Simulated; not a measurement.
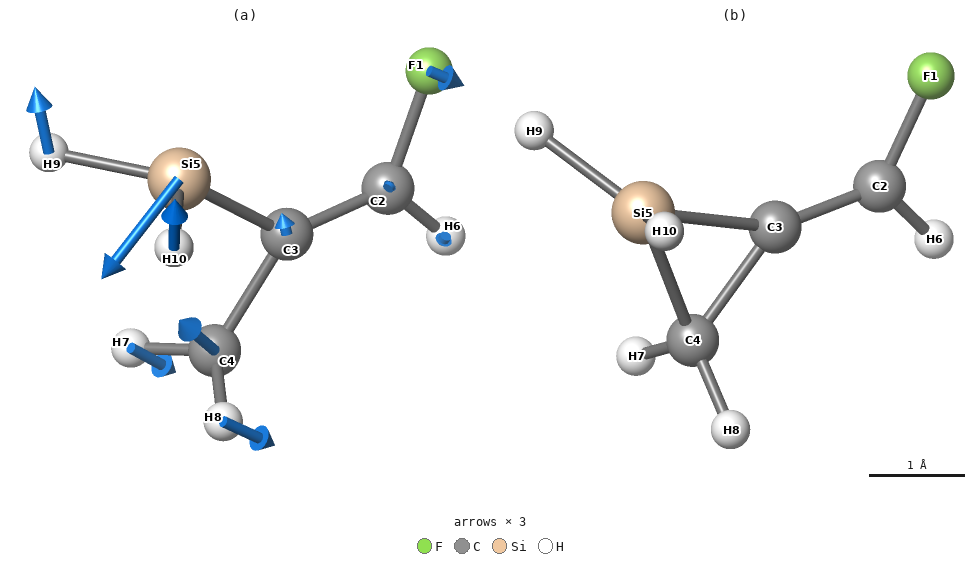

The structure of C₃H₅FSi before (left) and after (right) a relaxation, at one scale. The blue arrows give the displacements, magnified 3 times.

A ball-and-stick model, seen at a tilt.

The run was meant to prepare an end point of a later path (hydrogen shift) calculation, from a guessed geometry; whether the relaxed structure still is that end point isn't judged here.

Method: UKS LDA/def2-SVP. Settings: collinear spin; force threshold 0.02 eV/Å; at most 50 steps.

Q: Describe what moved and what it gained.

A: The atom that moves furthest after the best rigid fit is Si5 (0.45 Å). Largest moves by element: Si 0.45 Å, C 0.27 Å, H 0.26 Å, F 0.15 Å. Among the contacts that change: C4–Si5 2.315 → 1.883 Å, C3–Si5 1.723 → 1.819 Å, C4–H7 1.038 → 1.110 Å, F1–C2 1.363 → 1.324 Å. New bonds form: C4–Si5 (2.31 → 1.88 Å). Bond angles that change, for instance: C4–C3–Si5 92.4° → 68.5°, C2–C3–Si5 134.4° → 153.4°, H9–Si5–H10 108.1° → 115.7°. Over 8 accepted moves (9 points after the start) the energy falls by 127.4 kJ/mol. Largest force component: 2.9 eV/Å at the start, 0.011 eV/Å at the end. The line search rejected the trial step at point 5 of the run, counted from 0.

Timing: the LDA/def2-SVP relaxation behind this (10 atoms in its input) needed 13 s on 2 threads of AMD EPYC 7B13 (Zen 3), with a peak memory of 0.16 GiB. The command was `dft run input.yaml --threads 2 --pin off --max-ram 3072MiB --backend cpu --events-out ev --progress --plain --runs-dir out`. The host was shared, so the time is rough. The program was a development build.
